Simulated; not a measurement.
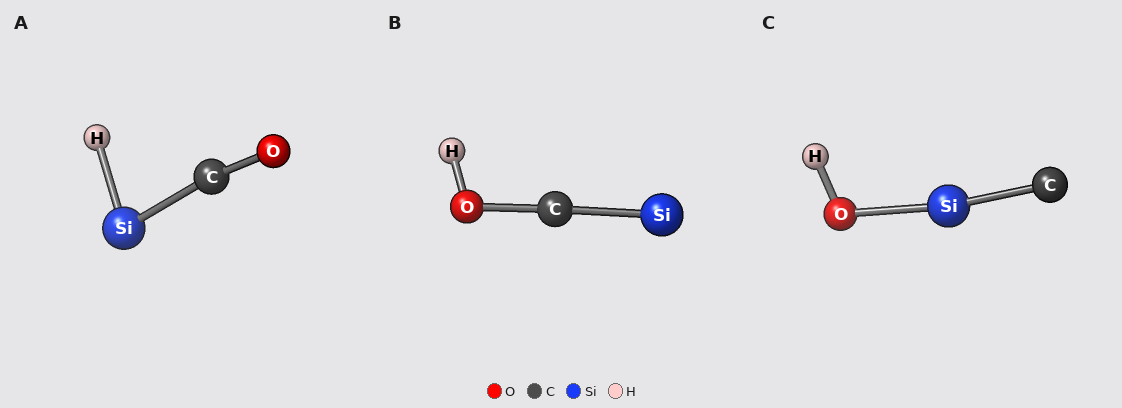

3 stationary structures of one formula. State: charge −1, singlet. Geometries: PBE-D4/def2-SVPD. Electronic energies: PBE-D4/def2-SVPD, without zero-point energy. No frequency run is at hand to confirm each as a minimum.

> Which structure is the most stable?

A is lowest; B lies 38.1 kcal/mol above it, C lies 67.1 kcal/mol above it.

Timing: 3 timed runs behind this (inputs of 4 atoms) took 5.5 to 11 s of wall time each, on 2 threads of Arm Neoverse V2. The hosts were shared, so the times are rough. The program was a development build.
